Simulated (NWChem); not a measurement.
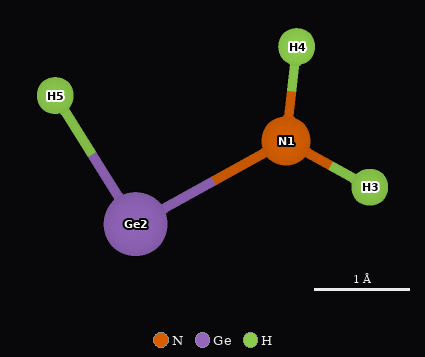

**Figure 1.** The structure (ball-and-stick view, seen on its broad side; atoms are numbered from 1 in the order of the input). Sticks mark near contacts.

## Single-point calculation, with input and output: GeNH$_{3}$

- system: GeNH$_{3}$
- method: SVWN5/3-21G, RKS (NWChem 7.3.0)

What the program printed:
```
Northwest Computational Chemistry Package (NWChem) 7.3.0
             --------------------------------------------------------

           Job information
           ---------------

    nwchem branch   = 7.3.0
    use scalapack   = T
    input           = mol.nw
    prefix          = mol.
    data base       = ./mol.db
    status          = startup
    nproc           =        1

           Memory information
           ------------------

    heap     =     28835834 doubles =      220.0 Mbytes
    stack    =    115343359 doubles =      880.0 Mbytes
    global   =    144179200 doubles =     1100.0 Mbytes (distinct from heap & stack)
    total    =    288358393 doubles =     2200.0 Mbytes
    verify   = yes
    hardfail = no

           Directory information
           ---------------------

  0 permanent = .
  0 scratch   = .

                                NWChem Input Module
                                -------------------

                             Geometry "geometry" -> ""
                             -------------------------

 Output coordinates in a.u. (scale by  1.000000000 to convert to a.u.)

  No.       Tag          Charge          X              Y              Z
 ---- ---------------- ---------- -------------- -------------- --------------
    1 N                    7.0000    -1.50442987     0.86730870   -10.49997975
    2 Ge                  32.0000    -3.26845141    -2.05681571   -10.82992593
    3 H                    1.0000    -1.23548404     2.05035285   -11.96725760
    4 H                    1.0000    -0.69696879     1.50082049    -8.89717075
    5 H                    1.0000    -2.87491594    -2.78596653    -7.91899181

      Atomic Mass
      -----------

      N                 14.003070
      Ge                73.921900
      H                  1.007825

 Effective nuclear repulsion energy (a.u.)      98.8348059827

            Nuclear Dipole moment (a.u.)
            ----------------------------
        X                 Y               Z
 ---------------- ---------------- ----------------
  -119.9288229800   -58.9817350100  -448.8409081700

            XYZ format geometry
            -------------------
     5
 geometry
 N                    -0.79611006     0.45896003    -5.55635040
 Ge                   -1.72959013    -1.08842008    -5.73095041
 H                    -0.65379005     1.08500008    -6.33280045
 H                    -0.36882003     0.79420006    -4.70818034
 H                    -1.52134011    -1.47427010    -4.19055030

 ==============================================================================
                                internuclear distances
 ------------------------------------------------------------------------------
       center one      |      center two      | atomic units |       a.u.
 ------------------------------------------------------------------------------
    2 Ge               |   1 N                |     3.43091  |     3.43091
    3 H                |   1 N                |     1.90390  |     1.90390
    4 H                |   1 N                |     1.90324  |     1.90324
    5 H                |   2 Ge               |     3.02656  |     3.02656
 ------------------------------------------------------------------------------
                         number of included internuclear distances:          4
 ==============================================================================

 ==============================================================================
                                 internuclear angles
 ------------------------------------------------------------------------------
        center 1       |       center 2       |       center 3       |  degrees
 ------------------------------------------------------------------------------
    2 Ge               |   1 N                |   3 H                |   121.88
    2 Ge               |   1 N                |   4 H                |   125.65
    3 H                |   1 N                |   4 H                |   112.47
    1 N                |   2 Ge               |   5 H                |    92.64
 ------------------------------------------------------------------------------
                            number of included internuclear angles:          4
 ==============================================================================

 Summary of "ao basis" -> "" (spherical)
 ------------------------------------------------------------------------------
       Tag                 Description            Shells   Functions and Types
 ---------------- ------------------------------  ------  ---------------------
 *                           3-21G                    on all atoms

                                 NWChem DFT Module
                                 -----------------

                      Basis "ao basis" -> "ao basis" (spherical)
                      -----
  [basis functions not shown]

 Summary of "ao basis" -> "ao basis" (spherical)
 ------------------------------------------------------------------------------
       Tag                 Description            Shells   Functions and Types
 ---------------- ------------------------------  ------  ---------------------
 N                           3-21G                   5        9   3s2p
 Ge                          3-21G                  10       22   5s4p1d
 H                           3-21G                   2        2   2s

  Caching 1-el integrals
   Time after variat. SCF:      0.1

     ---------------------------------------------
      Total Density - Mulliken Population Analysis
     ---------------------------------------------

    Atom       Charge   Shell Charges
 -----------   ------   -------------------------------------------------------
    1 N    7     8.22   1.99  0.40  1.94  1.29  2.60
    2 Ge  32    31.32   2.00  2.00  5.99  2.00  5.95  0.89  0.90  0.90  0.71  9.98
    3 H    1     0.60   0.37  0.23
    4 H    1     0.61   0.37  0.23
    5 H    1     1.25   0.41  0.84
   Time prior to 1st pass:      0.1

           Memory utilization after 1st SCF pass:
           Heap Space remaining (MW):        0.00                  54
          Stack Space remaining (MW):      115.34           115342980

   convergence    iter        energy       DeltaE   RMS-Dens  Diis-err    time
 ---------------- ----- ----------------- --------- --------- ---------  ------
 d= 0,ls=0.0,diis     1  -2119.5265535547 -2.22D+03  3.28D-02  4.42D-01     0.3
 d= 0,ls=0.0,diis     2  -2119.2679949294  2.59D-01  2.91D-02  2.00D+00     0.4
 d= 0,ls=0.0,diis     3  -2119.5457681424 -2.78D-01  7.22D-03  1.68D-01     0.5
 d= 0,ls=0.0,diis     4  -2119.5670146784 -2.12D-02  3.74D-03  4.36D-03     0.7
 d= 0,ls=0.0,diis     5  -2119.5680585830 -1.04D-03  1.13D-03  5.80D-04     0.8
  Resetting Diis
 d= 0,ls=0.0,diis     6  -2119.5681994078 -1.41D-04  2.07D-04  5.95D-05     0.9
 d= 0,ls=0.0,diis     7  -2119.5682109956 -1.16D-05  8.71D-05  1.79D-06     1.1
 d= 0,ls=0.0,diis     8  -2119.5682090445  1.95D-06  6.41D-05  1.70D-05     1.2
 d= 0,ls=0.0,diis     9  -2119.5682112417 -2.20D-06  7.89D-06  1.71D-08     1.3
 d= 0,ls=0.0,diis    10  -2119.5682112464 -4.67D-09  1.37D-06  3.15D-09     1.5

         Total DFT energy =    -2119.568211246372
      One electron energy =    -3158.245927610735
           Coulomb energy =     1023.213316145580
    Exchange-Corr. energy =      -83.370405763885
 Nuclear repulsion energy =       98.834805982668

 Numeric. integr. density =       42.000000829522

     Total iterative time =      1.4s

     ---------------------------------------------
      Total Density - Mulliken Population Analysis
     ---------------------------------------------

    Atom       Charge   Shell Charges
 -----------   ------   -------------------------------------------------------
    1 N    7     7.81   1.98  0.38  1.87  1.29  2.30
    2 Ge  32    31.69   2.00  2.00  5.99  2.00  5.93  1.01  1.20  0.83  0.77  9.96
    3 H    1     0.68   0.44  0.24
    4 H    1     0.68   0.44  0.24
    5 H    1     1.14   0.39  0.75

     -------------------------------------------
      Total Density - Lowdin Population Analysis
     -------------------------------------------

    Atom       Charge   Shell Charges
 -----------   ------   -------------------------------------------------------
    1 N    7     7.43   1.98  0.49  1.82  0.82  2.34
    2 Ge  32    31.87   2.00  2.00  5.99  1.99  5.81  0.93  1.32  0.81  1.06  9.96
    3 H    1     0.80   0.44  0.36
    4 H    1     0.80   0.44  0.36
    5 H    1     1.09   0.42  0.67

 Task  times  cpu:        1.5s     wall:        1.5s
 Total times  cpu:        1.5s     wall:        1.5s
```

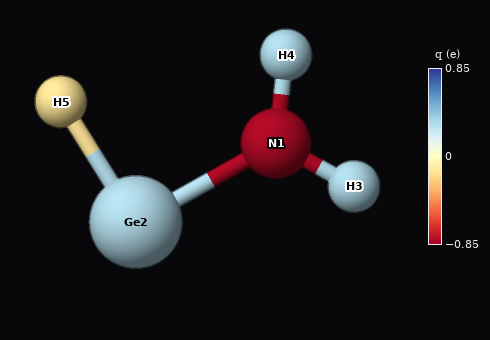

**Figure 2.** Mulliken charges, as the colour of each atom (ball-and-stick view, seen on its broad side; atoms are numbered from 1 in the order of the input). By element: N −0.81, Ge +0.31 and H −0.14 to +0.32 e.

This output came from the following input.

Input file:
```
start mol
memory stack 880 mb heap 220 mb global 1100 mb
geometry units au noautosym nocenter noautoz
  N   -1.50442987   0.86730870 -10.49997975
  Ge  -3.26845141  -2.05681571 -10.82992593
  H   -1.23548404   2.05035285 -11.96725760
  H   -0.69696879   1.50082049  -8.89717075
  H   -2.87491594  -2.78596653  -7.91899181
end
basis spherical bse
  * library 3-21G
end
dft
  xc slater vwn_5
  grid fine
  convergence energy 1e-08
  iterations 100
  mulliken
  print low
end
task dft energy
```

Launch command:
```bash
nwchem mol.nw > mol.out
```

Results in brief:

- outcome: converged
- total energy: −2119.568211 hartree
- hardware: 1 thread of Intel Xeon (Sapphire Rapids), 16 GiB of memory available, shared host
- wall time: 2 s
- peak memory: 0.11 GiB
